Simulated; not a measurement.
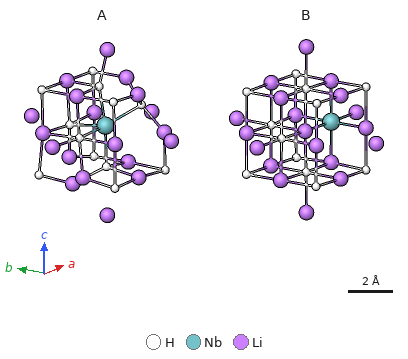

Two geometries of a defect cell of composition H₃₀NbLi₃₂ (cell charge +1), drawn at one scale. One is the start of a relaxation, the other its converged end. A ball-and-stick model of the atoms within 4.2 Å of the atom that moves most (axes of the cell of the calculation (origin shifted)), seen from a free direction.

Computed with DFT, PBEsol, PAW, plane waves. Set-up: plane-wave cutoff 420 eV; k-point mesh 1 × 1 × 1; mesh shifted by (0.25, 0.25, 0.25); collinear spin; atoms relaxed in a fixed cell; force threshold 0.03 eV/Å; at most 80 steps.

**Which of the two is the end point?**

Structure A is the relaxed one. After 29 geometry steps the energy has fallen by 8.977 eV per cell of the calculation. Largest force component: 4.5 eV/Å at the start, 0.021 eV/Å at the end. The atom that moves furthest is a Li atom (2.82 Å along [−1 1 −3]). Largest moves by element: Li 2.82 Å, Nb 1.86 Å, H 1.26 Å. The cell stays as it was. Among the contacts that change: H–Li 2.032 → 4.790 Å, H–Nb 3.926 → 1.966 Å, Li–Nb 1.992 → 3.793 Å, H–Li 3.387 → 1.669 Å. New bonds form, among them: H–Li (3.39 → 1.67 Å), H–Nb (2.80 → 1.94 Å), H–Nb (2.82 → 1.97 Å), H–Nb (2.83 → 1.92 Å). Bonds break, among them: H–Li (1.90 → 2.87 Å), H–Li (1.96 → 2.61 Å), H–Li (1.97 → 2.81 Å), Li–Nb (1.95 → 2.74 Å). Among the angles between lasting bonds that change: Li–H–Li 90.2° → 123.5°, Li–H–Li 91.4° → 123.0°, Li–H–Li 89.5° → 119.8°.

Limits of the set-up: the periodic images lie only 8.0 Å apart, so the values are limited by the cell's size; the cell is charged, on a uniform background, and energies carry no finite-size correction.

Timing: the PBEsol relaxation behind this (63 atoms in its input) took 2.5 min (wall time) on 7 threads of Arm Neoverse V2. Command: `dft run in.yaml --threads 7 --pin off --max-ram 13300MiB --runs-dir r --events-out ev --progress --plain`. The host was shared with other jobs. The program was a development build.
